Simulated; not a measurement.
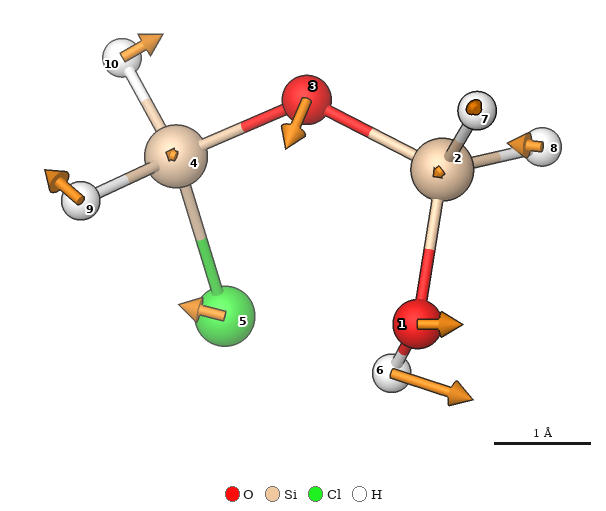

This is a relaxation of Si₂H₅O₂Cl. The starting structure is drawn; orange arrows show the displacements, magnified 3 times. The two geometries are superimposed by the best rigid fit.

The picture is a ball-and-stick view, seen at a tilt.

The start comes from PBE-D4/def2-SVP.

These are results of RKS PBE0-D4/def2-TZVP, not measurements.

Input
```yaml
crystal:
  periodic: [false, false, false]
  atoms:
    - {symbol: O, position_ang: [-1.093522, -1.432377, 0.772189]}
    - {symbol: Si, position_ang: [0.425078, -1.431877, 0.074278]}
    - {symbol: O, position_ang: [1.011918, 0.151100, -0.060737]}
    - {symbol: Si, position_ang: [0.270591, 1.634743, -0.094315]}
    - {symbol: Cl, position_ang: [-1.619978, 1.427410, -0.995389]}
    - {symbol: H, position_ang: [-1.769691, -0.945402, 0.261778]}
    - {symbol: H, position_ang: [1.317646, -2.183642, 1.004970]}
    - {symbol: H, position_ang: [0.431691, -2.016900, -1.310518]}
    - {symbol: H, position_ang: [0.032907, 2.170671, 1.284548]}
    - {symbol: H, position_ang: [1.076360, 2.575173, -0.933906]}
basis:
  gaussian: {orbitals: def2-TZVP}
hamiltonian: {xc: pbe0, dispersion: d4}
relax: {f_tol: 0.005, max_steps: 150}
```

### Atoms of which element are displaced furthest, and by how much?

Hydrogen: up to 0.32 Å, against 0.21 Å for oxygen.

### What happened in the run?

H6 moves most after the best rigid fit: 0.32 Å. Largest moves by element: H 0.32 Å, O 0.21 Å, Cl 0.17 Å, Si 0.04 Å. Near-neighbour distances that change, for instance: Si2–O3 1.694 → 1.644 Å, Si4–Cl5 2.105 → 2.064 Å, O3–Si4 1.659 → 1.618 Å, O1–Si2 1.671 → 1.635 Å. Among the angles between lasting bonds that change: Si2–O3–Si4 133.1° → 142.3°, Si2–O1–H6 114.2° → 118.0°. After 17 geometry steps the energy has fallen by 11.7 kJ/mol. The largest force component goes from 0.95 to 0.0047 eV/Å.

The PBE0-D4/def2-TZVP relaxation behind this (10 atoms in its input) needed 63 s (wall time) on 4 threads (processor not recorded). The program was a development build.
